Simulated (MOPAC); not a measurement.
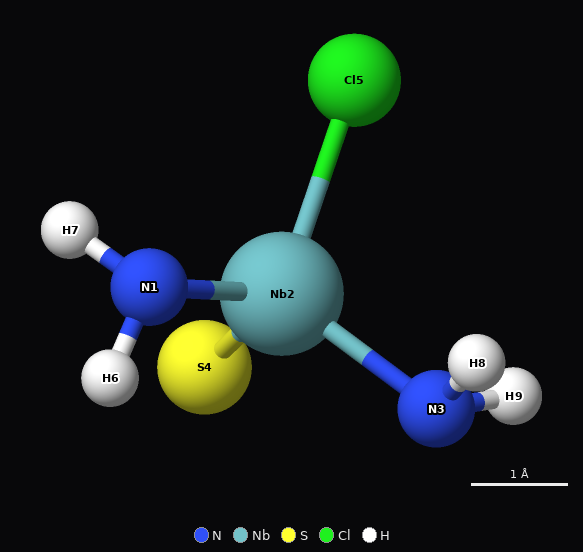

Fig. 1: The input geometry (ball-and-stick view, seen at a tilt; atoms are numbered from 1 in the order of the input). Sticks mark near contacts.

## Run report: NbN₂H₄SCl, energy and gradient calculation

NbN₂H₄SCl, computed with PM6-D3H4, closed shell, dispersion D3H4, COSMO solvent water (MOPAC 23.2.5).

The geometry: force field.

### The input (clh4n2nbs.mop)
```
PL EPS=78.4 1SCF PRECISE SINGLET GRADIENTS PM6-D3H4 AUX(PRECISION=6) THREADS=1
gradient of ClH4N2NbS

N  -1.35030 1  1.08860 1 -0.46730 1
Nb  0.29700 1 -0.12750 1 -0.40050 1
N   0.41820 1 -0.98340 1  1.51380 1
S   0.19120 1 -1.59980 1 -1.80190 1
Cl  2.27370 1  1.15760 1 -0.87130 1
H  -2.23290 1  0.53420 1 -0.35050 1
H  -1.42270 1  1.50860 1 -1.44930 1
H   0.53350 1 -0.17500 1  2.19930 1
H   1.38070 1 -1.44960 1  1.61070 1
```

### File mol.xyz
```
9
gradient of ClH4N2NbS
N     -1.350300     1.088600    -0.467300
Nb     0.297000    -0.127500    -0.400500
N      0.418200    -0.983400     1.513800
S      0.191200    -1.599800    -1.801900
Cl     2.273700     1.157600    -0.871300
H     -2.232900     0.534200    -0.350500
H     -1.422700     1.508600    -1.449300
H      0.533500    -0.175000     2.199300
H      1.380700    -1.449600     1.610700
```

Command:
```bash
obabel mol.xyz -omop -xk "PL EPS=78.4 1SCF PRECISE SINGLET GRADIENTS PM6-D3H4 AUX(PRECISION=6) THREADS=1" -O clh4n2nbs.mop
mopac clh4n2nbs.mop
```

### Output
```
MOPAC v23.2.5
PM6-D3H4 CALCULATION RESULTS

 *  PM6-D3H4   - CORRECT DISPERSION AND HYDROGEN BOND TERMS USING THE D3H4 METHOD
 *  SINGLET    - SPIN STATE DEFINED AS A SINGLET
 *  EPS=78.4   - USE COSMO IMPLICIT SOLVATION MODEL
 *  PRECISE    - TIGHTER CRITERIA TO BE USED
 *  1SCF       - DO 1 SCF AND THEN STOP
 *  THREADS=1  - MULTI-THREADING NOT USED
 *  AUX        - OUTPUT AUXILIARY INFORMATION
 *  GRADIENTS  - ALL GRADIENTS TO BE PRINTED
 *  PL         - MONITOR CONVERGENCE IN DENSITY MATRIX
PL EPS=78.4 1SCF PRECISE SINGLET GRADIENTS PM6-D3H4 AUX(PRECISION=6) THREADS=1
 gradient of ClH4N2NbS

   ATOM   CHEMICAL          X               Y               Z
  NUMBER   SYMBOL      (ANGSTROMS)     (ANGSTROMS)     (ANGSTROMS)

     1       N         -1.35030000  *   1.08860000  *  -0.46730000  *
     2      Nb          0.29700000  *  -0.12750000  *  -0.40050000  *
     3       N          0.41820000  *  -0.98340000  *   1.51380000  *
     4       S          0.19120000  *  -1.59980000  *  -1.80190000  *
     5      Cl          2.27370000  *   1.15760000  *  -0.87130000  *
     6       H         -2.23290000  *   0.53420000  *  -0.35050000  *
     7       H         -1.42270000  *   1.50860000  *  -1.44930000  *
     8       H          0.53350000  *  -0.17500000  *   2.19930000  *
     9       H          1.38070000  *  -1.44960000  *   1.61070000  *

          CARTESIAN COORDINATES

    NO.       ATOM           X           Y           Z

     1         N         -1.3503      1.0886     -0.4673
     2        Nb          0.2970     -0.1275     -0.4005
     3         N          0.4182     -0.9834      1.5138
     4         S          0.1912     -1.5998     -1.8019
     5        Cl          2.2737      1.1576     -0.8713
     6         H         -2.2329      0.5342     -0.3505
     7         H         -1.4227      1.5086     -1.4493
     8         H          0.5335     -0.1750      2.1993
     9         H          1.3807     -1.4496      1.6107

           Empirical Formula: H4 N2 Nb S Cl  =     9 atoms

      MOLECULAR POINT GROUP   :   C1

 SINGLET STATE CALCULATION

      RHF CALCULATION, NO. OF DOUBLY OCCUPIED LEVELS = 16

 ITERATION   1 PLS= 0.100E+01 0.000E+00 ENERGY     3659.581387 DELTAE 3559.5813869
 ITERATION   2 PLS= 0.118E+01 0.000E+00 ENERGY       89.280524 DELTAE-3570.3008626
 ITERATION   3 PLS= 0.826E-01 0.000E+00 ENERGY       49.387217 DELTAE  -39.8933073
 ITERATION   4 PLS= 0.576E-01 0.000E+00 ENERGY     -108.638124 DELTAE -158.0253409
 ITERATION   5 PLS= 0.148E-01 0.000E+00 ENERGY        6.605600 DELTAE  115.2437236
 ITERATION   6 PLS= 0.217E-01 0.000E+00 ENERGY        5.021466 DELTAE   -1.5841337
 ITERATION   7 PLS= 0.194E-01 0.000E+00 ENERGY        4.508263 DELTAE   -0.5132028
 ITERATION   8 PLS= 0.633E-02 0.000E+00 ENERGY        4.655810 DELTAE    0.1475475
 ITERATION   9 PLS= 0.267E-02 0.000E+00 ENERGY        4.645184 DELTAE   -0.0106263
 ITERATION  10 PLS= 0.583E-03 0.000E+00 ENERGY        4.639092 DELTAE   -0.0060919
 ITERATION  11 PLS= 0.645E-03 0.000E+00 ENERGY        4.638080 DELTAE   -0.0010123
 ITERATION  12 PLS= 0.257E-03 0.000E+00 ENERGY        4.637123 DELTAE   -0.0009572
 ITERATION  13 PLS= 0.197E-03 0.000E+00 ENERGY        4.634608 DELTAE   -0.0025146
 ITERATION  14 PLS= 0.702E-04 0.000E+00 ENERGY        4.636040 DELTAE    0.0014314
 ITERATION  15 PLS= 0.400E-04 0.000E+00 ENERGY        4.636016 DELTAE   -0.0000231
 ITERATION  16 PLS= 0.278E-04 0.000E+00 ENERGY        4.635978 DELTAE   -0.0000381
 ITERATION  17 PLS= 0.163E-04 0.000E+00 ENERGY        4.635991 DELTAE    0.0000130
 ITERATION  18 PLS= 0.986E-05 0.000E+00 ENERGY        4.635990 DELTAE   -0.0000016
 ITERATION   1 PLS= 0.732E-05 0.000E+00 ENERGY       -4.107642 DELTAE -104.1076420
 ITERATION   2 PLS= 0.170E-01 0.000E+00 ENERGY       -4.968572 DELTAE   -0.8609304
 ITERATION   3 PLS= 0.771E-02 0.000E+00 ENERGY       -5.184811 DELTAE   -0.2162387
 ITERATION   4 PLS= 0.526E-02 0.000E+00 ENERGY       -5.427699 DELTAE   -0.2428883
 ITERATION   5 PLS= 0.125E-02 0.000E+00 ENERGY       -5.293749 DELTAE    0.1339509
 ITERATION   6 PLS= 0.107E-02 0.000E+00 ENERGY       -5.295220 DELTAE   -0.0014712
 ITERATION   7 PLS= 0.707E-03 0.000E+00 ENERGY       -5.297819 DELTAE   -0.0025992
 ITERATION   8 PLS= 0.143E-03 0.000E+00 ENERGY       -5.296315 DELTAE    0.0015044
 ITERATION   9 PLS= 0.885E-04 0.000E+00 ENERGY       -5.296326 DELTAE   -0.0000116
 ITERATION  10 PLS= 0.618E-04 0.000E+00 ENERGY       -5.296351 DELTAE   -0.0000246
 ITERATION  11 PLS= 0.705E-05 0.000E+00 ENERGY       -5.296336 DELTAE    0.0000149
 ITERATION  12 PLS= 0.507E-05 0.000E+00 ENERGY       -5.296336 DELTAE   -0.0000001

 -------------------------------------------------------------------------------
 PL EPS=78.4 1SCF PRECISE SINGLET GRADIENTS PM6-D3H4 AUX(PRECISION=6) THREADS=1
 gradient of ClH4N2NbS

     1SCF WAS SPECIFIED, SO BFGS WAS NOT USED
     SCF FIELD WAS ACHIEVED

                              PM6-D3H4 CALCULATION

          FINAL HEAT OF FORMATION =         -5.29634 KCAL/MOL =     -22.15987 KJ/MOL
          VAN DER WAALS AREA      =        157.68 SQUARE ANGSTROMS

          DIELECTRIC ENERGY       =         -0.50206 EV
          COSMO AREA              =        157.68 SQUARE ANGSTROMS
          COSMO VOLUME            =        174.98 CUBIC ANGSTROMS

          GRADIENT NORM           =        219.04006          =       73.01335 PER ATOM
          IONIZATION POTENTIAL    =          9.243069 EV
          HOMO LUMO ENERGIES (EV) =         -9.243 -0.645
          NO. OF FILLED LEVELS    =         16
          MOLECULAR WEIGHT        =        192.4644         POINT GROUP:  C1

          MOLECULAR DIMENSIONS (Angstroms)

            Atom       Atom       Distance
            H     9    H     7     5.09643
            H     6   Cl     5     4.20873
            H     8    S     4     3.82000

          SCF CALCULATIONS        =          2

          WALL-CLOCK TIME         =      0.039 SECONDS
          COMPUTATION TIME        =      0.039 SECONDS

          LARGEST ATOMIC GRADIENTS

          Atom     Label                     Cartesian Gradients           Cartesian Coordinates       |Gradient|
                                           X          Y          Z        X          Y          Z

             2      Nb                 -16.244   -112.206   -119.639    0.29700   -0.12750   -0.40050    164.826
             4       S                   8.181     95.932     80.982    0.19120   -1.59980   -1.80190    125.810
             3       N                 -37.762    -16.246     11.553    0.41820   -0.98340    1.51380     42.701
             1       N                   3.524     18.162     29.100   -1.35030    1.08860   -0.46730     34.483
             9       H                  23.579      8.616     11.551    1.38070   -1.44960    1.61070     27.634
             8       H                  18.294      3.176     13.729    0.53350   -0.17500    2.19930     23.092
             7       H                  -6.386      0.206    -16.700   -1.42270    1.50860   -1.44930     17.881
             5      Cl                  12.500      7.055     -0.953    2.27370    1.15760   -0.87130     14.385
             6       H                  -5.685     -4.695     -9.622   -2.23290    0.53420   -0.35050     12.122

       FINAL  POINT  AND  DERIVATIVES

   PARAMETER     ATOM    TYPE            VALUE        GRADIENT
      1          1  N    CARTESIAN X    -1.350300      3.523946  KCAL/ANGSTROM
      2          1  N    CARTESIAN Y     1.088600     18.161787  KCAL/ANGSTROM
      3          1  N    CARTESIAN Z    -0.467300     29.099642  KCAL/ANGSTROM
      4          2 Nb    CARTESIAN X     0.297000    -16.244277  KCAL/ANGSTROM
      5          2 Nb    CARTESIAN Y    -0.127500   -112.206151  KCAL/ANGSTROM
      6          2 Nb    CARTESIAN Z    -0.400500   -119.638907  KCAL/ANGSTROM
      7          3  N    CARTESIAN X     0.418200    -37.762413  KCAL/ANGSTROM
      8          3  N    CARTESIAN Y    -0.983400    -16.245872  KCAL/ANGSTROM
      9          3  N    CARTESIAN Z     1.513800     11.552579  KCAL/ANGSTROM
     10          4  S    CARTESIAN X     0.191200      8.181375  KCAL/ANGSTROM
     11          4  S    CARTESIAN Y    -1.599800     95.932471  KCAL/ANGSTROM
     12          4  S    CARTESIAN Z    -1.801900     80.982207  KCAL/ANGSTROM
     13          5 Cl    CARTESIAN X     2.273700     12.499556  KCAL/ANGSTROM
     14          5 Cl    CARTESIAN Y     1.157600      7.054886  KCAL/ANGSTROM
     15          5 Cl    CARTESIAN Z    -0.871300     -0.953331  KCAL/ANGSTROM
     16          6  H    CARTESIAN X    -2.232900     -5.684642  KCAL/ANGSTROM
     17          6  H    CARTESIAN Y     0.534200     -4.694895  KCAL/ANGSTROM
     18          6  H    CARTESIAN Z    -0.350500     -9.622431  KCAL/ANGSTROM
     19          7  H    CARTESIAN X    -1.422700     -6.385821  KCAL/ANGSTROM
     20          7  H    CARTESIAN Y     1.508600      0.205827  KCAL/ANGSTROM
     21          7  H    CARTESIAN Z    -1.449300    -16.700262  KCAL/ANGSTROM
     22          8  H    CARTESIAN X     0.533500     18.293680  KCAL/ANGSTROM
     23          8  H    CARTESIAN Y    -0.175000      3.175829  KCAL/ANGSTROM
     24          8  H    CARTESIAN Z     2.199300     13.729464  KCAL/ANGSTROM
     25          9  H    CARTESIAN X     1.380700     23.578596  KCAL/ANGSTROM
     26          9  H    CARTESIAN Y    -1.449600      8.616117  KCAL/ANGSTROM
     27          9  H    CARTESIAN Z     1.610700     11.551038  KCAL/ANGSTROM

   ATOM   CHEMICAL          X               Y               Z
  NUMBER   SYMBOL      (ANGSTROMS)     (ANGSTROMS)     (ANGSTROMS)

     1       N         -1.35030000  *   1.08860000  *  -0.46730000  *
     2      Nb          0.29700000  *  -0.12750000  *  -0.40050000  *
     3       N          0.41820000  *  -0.98340000  *   1.51380000  *
     4       S          0.19120000  *  -1.59980000  *  -1.80190000  *
     5      Cl          2.27370000  *   1.15760000  *  -0.87130000  *
     6       H         -2.23290000  *   0.53420000  *  -0.35050000  *
     7       H         -1.42270000  *   1.50860000  *  -1.44930000  *
     8       H          0.53350000  *  -0.17500000  *   2.19930000  *
     9       H          1.38070000  *  -1.44960000  *   1.61070000  *

                             CARTESIAN COORDINATES

   1    N       -1.350300000     1.088600000    -0.467300000
   2   Nb        0.297000000    -0.127500000    -0.400500000
   3    N        0.418200000    -0.983400000     1.513800000
   4    S        0.191200000    -1.599800000    -1.801900000
   5   Cl        2.273700000     1.157600000    -0.871300000
   6    H       -2.232900000     0.534200000    -0.350500000
   7    H       -1.422700000     1.508600000    -1.449300000
   8    H        0.533500000    -0.175000000     2.199300000
   9    H        1.380700000    -1.449600000     1.610700000

           Empirical Formula: H4 N2 Nb S Cl  =     9 atoms

      MOLECULAR POINT GROUP   :   C1

                  EIGENVALUES
 -28.90969 -28.58632 -27.72553 -25.97223 -15.81291 -15.13722 -14.32809 -13.48292
 -12.92731 -11.65546 -11.60161 -10.98195 -10.39993  -9.97960  -9.34181  -9.24307
  -0.64471  -0.57418   0.08550   0.46395   0.68719   2.15110   2.29272   2.30701
   2.36494   2.53135   2.98531   3.69861   3.99580   4.29761   5.71719   6.22427
   6.53162   6.67826  91.34109  91.34911  91.42831  91.62125  91.62924

              NET ATOMIC CHARGES AND DIPOLE CONTRIBUTIONS

  ATOM NO.   TYPE          CHARGE      No. of ELECS.   s-Pop       p-Pop       d-Pop
    1          N          -0.522046        5.5220     1.61500     3.90704
    2         Nb           0.697226        4.3028     0.72659     0.56718     3.00900
    3          N          -0.562964        5.5630     1.63616     3.92680
    4          S          -0.274917        6.2749     1.91028     4.26710     0.09753
    5         Cl          -0.337487        7.3375     1.99445     5.34157     0.00146
    6          H           0.253913        0.7461     0.74609
    7          H           0.253449        0.7466     0.74655
    8          H           0.241122        0.7589     0.75888
    9          H           0.251705        0.7483     0.74830
 DIPOLE           X         Y         Z       TOTAL
 POINT-CHG.    -2.857     0.271     1.832     3.404
 HYBRID         0.749     0.032    -0.890     1.164
 SUM           -2.108     0.303     0.941     2.328

          ATOMIC ORBITAL ELECTRON POPULATIONS

     Atom    s        px        py        pz      x^2-y^2     xz        z^2       yz        xy
    1  N   1.61500   1.23890   1.34697   1.32117
    2 Nb   0.72659   0.20856   0.17766   0.18097   0.51121   0.52415   0.71960   0.59586   0.65818
    3  N   1.63616   1.32695   1.32626   1.27359
    4  S   1.91028   1.45396   1.41110   1.40203   0.01467   0.01335   0.02553   0.02486   0.01913
    5 Cl   1.99445   1.65100   1.78892   1.90165   0.00026   0.00021   0.00024   0.00016   0.00059
    6  H   0.74609
    7  H   0.74655
    8  H   0.75888
    9  H   0.74830

 *                    *
 * JOB ENDED NORMALLY *
 *                    *

 TOTAL JOB TIME:             0.05 SECONDS

 == MOPAC DONE ==
```

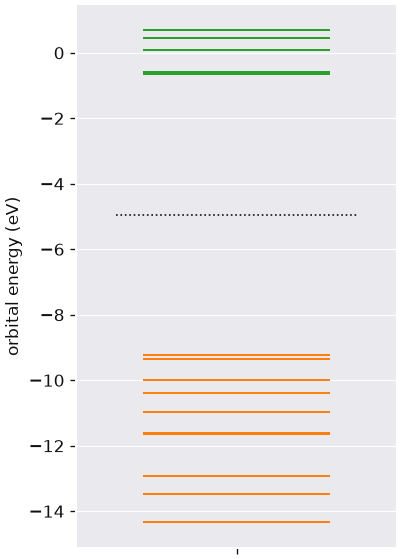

Fig. 2: Orbital energies near the frontier; the dotted line parts filled from empty levels, and levels within 0.02 eV of each other stand side by side. Highest filled −9.24 eV, lowest empty −0.64 eV, 8.60 eV apart.

### Key numbers

- outcome: converged
- heat of formation: −5.30 kcal/mol
- basis functions: 39
- largest force: 7.148 eV/Å
- HOMO: −9.24 eV
- LUMO: −0.65 eV
- dipole moment: 2.33 D
- hardware: 1 thread of Arm Neoverse N1, 90 GiB of memory available, shared host
- peak memory: 0.11 GiB

MOPAC's energies along a path are heats of formation.
